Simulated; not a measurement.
# Relaxation around N on the C site in SiC

N on the C site in SiC, a crystal with space group F4̄3m: neutral, in a supercell of 54 atoms whose total spin moment was set to 1 μB. The atoms were relaxed with PBE.

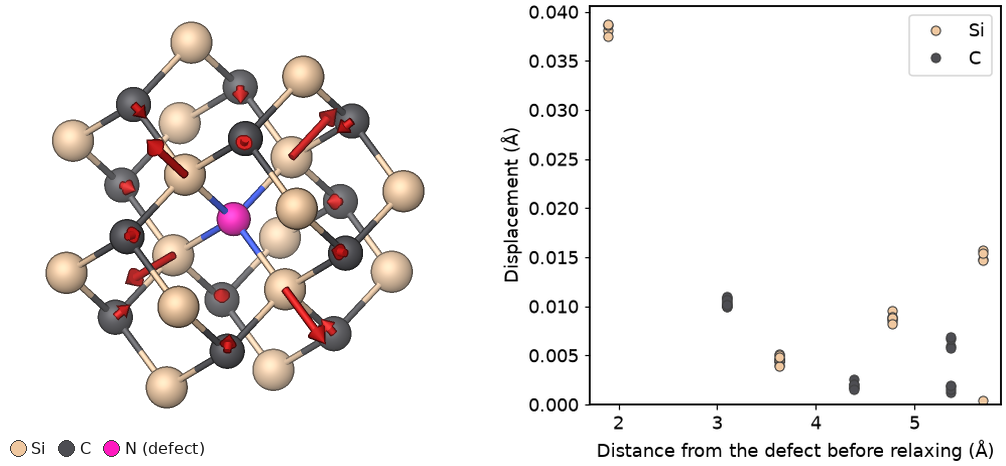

Left: the surroundings of the defect before relaxing, with arrows 39 times as long as the displacements. Right: how far each other atom moves.

The nearest neighbours of the N atom are four Si. Their distance from it grows from 1.90 to 1.93 Å on average. The largest displacement of another atom is 0.04 Å; beyond 4.6 Å, half the shortest distance between a defect and its periodic image, no atom moves by more than 0.02 Å.

Run time: 26 s on 4 threads of Arm Neoverse V1, shared host (relaxation of atoms, PBE, spin-polarised, Si27C26N, 54 atoms, k-mesh 1×1×1, cutoff 420 eV).
